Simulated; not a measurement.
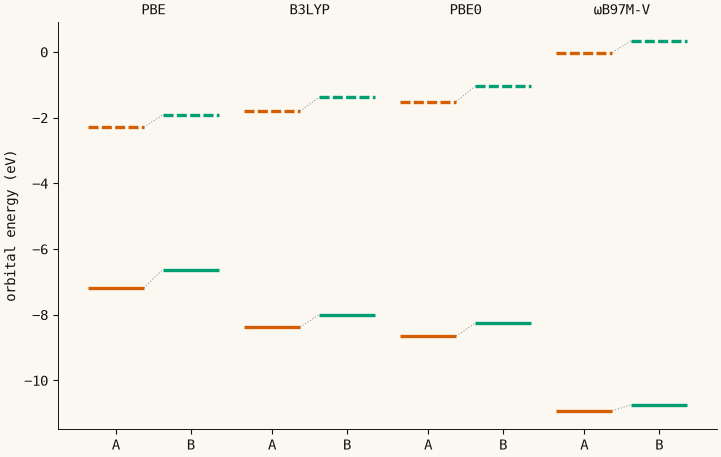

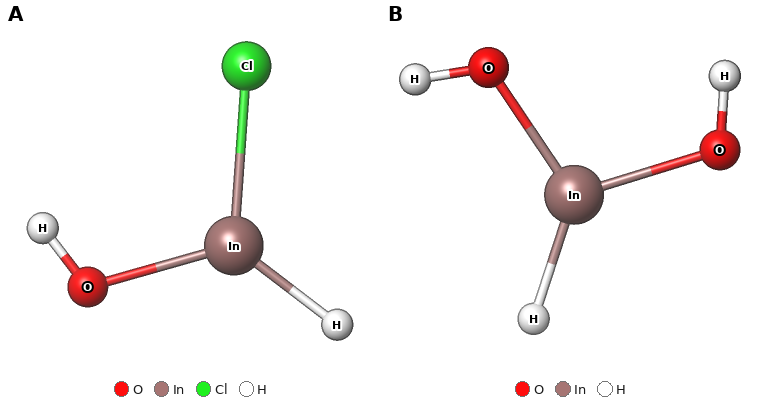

One change: A, InH₂OCl (SMILES [OH][InH][Cl]), becomes B, InH₃O₂ (SMILES [OH][InH][OH]). Cl on In is replaced by OH. HOMO (solid) and LUMO (dashed) computed in def2-TZVPP at PBE0-D4/def2-TZVP geometries, both minima by their frequencies, gas phase. Empty levels above zero depend strongly on the basis.

Question: What does the change do to HOMO and LUMO?

Answer: PBE: the HOMO rises by 0.55 eV, the LUMO rises by 0.38 eV, and the separation goes from 4.89 to 4.72 eV. B3LYP: the HOMO rises by 0.37 eV, the LUMO rises by 0.42 eV, and the separation goes from 6.57 to 6.62 eV. PBE0: the HOMO rises by 0.38 eV, the LUMO rises by 0.46 eV, and the separation goes from 7.13 to 7.22 eV. ωB97M-V: the HOMO rises by 0.18 eV, the LUMO rises by 0.35 eV, and the separation goes from 10.91 to 11.08 eV.

Question: Do the functionals agree on the effect?

Answer: They agree on the direction for both levels; the HOMO shift lies between 0.18 and 0.55 eV and the LUMO shift between 0.35 and 0.46 eV, while the separations themselves differ by up to 6.4 eV between functionals.

Known limits of this run: core potentials past krypton; spin-orbit coupling is left out, and with In it can shift these values.
